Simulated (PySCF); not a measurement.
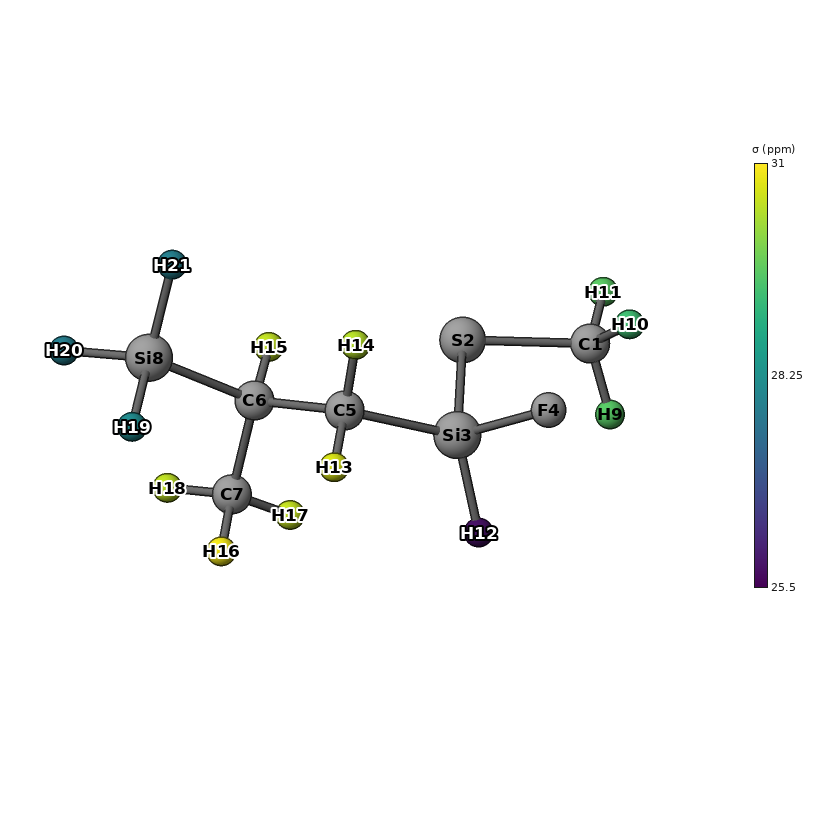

Atoms are coloured by their isotropic NMR shieldings (H only, the others grey). The computed structure is the end point of a GFN2-xTB optimisation. No frequency run is at hand to confirm it as a minimum. Method: GIAO PBE0/pcSseg-1 NMR shielding, non-relativistic, gas phase (PySCF 2.14.0).

Give the isotropic NMR shieldings of the H atoms atom by atom.

```csv
atom,σ (ppm)
H9,29.57
H10,29.31
H11,29.59
H12,25.77
H13,30.68
H14,30.39
H15,30.48
H16,30.89
H17,30.49
H18,30.44
H19,28.12
H20,27.86
H21,27.87
```

The geometry is semi-empirical. Around Si such bond lengths and angles can be off by a tenth of an ångström or more and by several degrees, and values that hang on the shape move with them.

Time and hardware: the PBE0/pcSseg-1 NMR shielding run behind this (21 atoms in its input) took 2 min on one thread of Intel Xeon at 2.5 GHz, with a peak memory of 0.95 GiB. The host was shared with other jobs, which can slow a run.
